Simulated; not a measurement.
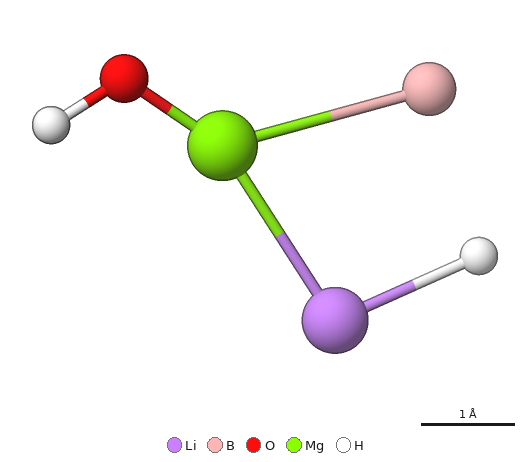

Starting geometry of the run.

Input:

```yaml
crystal:
  periodic: [false, false, false]
  atoms:
    - {symbol: Li, position_ang: [-1.288747, -0.887855, -0.856516]}
    - {symbol: B, position_ang: [-0.906271, 1.722561, -0.176646]}
    - {symbol: O, position_ang: [1.719979, -0.215798, 0.889317]}
    - {symbol: Mg, position_ang: [0.549377, -0.138281, 0.271690]}
    - {symbol: H, position_ang: [2.099415, -1.100776, 0.933399]}
    - {symbol: H, position_ang: [-2.173742, 0.620140, -1.061246]}
basis:
  gaussian: {orbitals: def2-SVP}
hamiltonian: {xc: pbe, dispersion: d4}
relax: {f_tol: 0.03, max_steps: 250}
```

It was started with:

```sh
dft run in.yaml --threads 2 --pin off --events-out ev --progress --plain --max-ram 4352MiB
```

What the program printed (its end):

```
mean field -8391.73383274 eV, -308.3905302317 hartree, gradient 8.9e-6 eV, S^2 0.000000; 1 other end points of the search recorded, 0 dependent functions left out
the calculation of the forces begins
reference -8391.73389368 eV, -308.3905324711 hartree; 15, 15 occupied and 50, 50 virtual orbitals, 728 factors
Total energy: -8391.80775520 eV, -308.3932468321 hartree
Atom 0 at    -2.563800    -1.124833    -1.589538 Å, force     0.000231    -0.002671    -0.000341 eV/Å
Atom 1 at    -1.398523     0.465967    -0.669886 Å, force     0.005418    -0.000470     0.002767 eV/Å
Atom 2 at     2.210687    -0.246883     1.144008 Å, force    -0.011924     0.000980    -0.006197 eV/Å
Atom 3 at     0.622696     0.150973     0.362949 Å, force    -0.002939     0.002836    -0.001139 eV/Å
Atom 4 at     2.879216    -0.894406     1.395917 Å, force     0.007679    -0.002633     0.003678 eV/Å
Atom 5 at    -1.750265     1.649174    -0.643452 Å, force     0.001535     0.001958     0.001233 eV/Å
Dipole moment:    -0.782407    -0.892828    -0.581536 e Å
```

Time and hardware: the run behind this (6 atoms in its input) needed 25 s on 2 threads of Arm Neoverse V2. The host was shared with other jobs. The program was a development build.
